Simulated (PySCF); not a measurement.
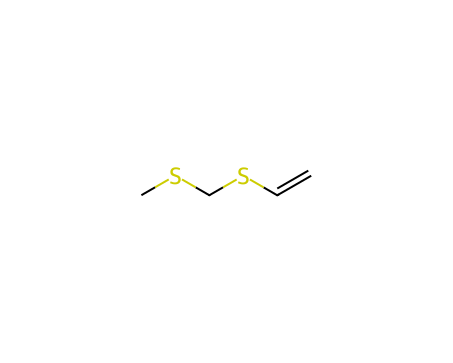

The geometry was computed by an optimisation with GFN2-xTB. No frequency run is at hand to confirm it as a minimum. Method: B3LYP/pcJ-1, gas phase (PySCF 2.14.0).

What does the calculation give?

The species is C4H8S2 (`C=CSCSC`).
- dipole moment: 0.82 D

The B3LYP/pcJ-1 indirect spin-spin coupling run behind this (14 atoms in its input) needed 98 s of wall time on one thread of Intel Xeon at 2.5 GHz, with a peak memory of 1 GiB. The host was shared with other jobs.
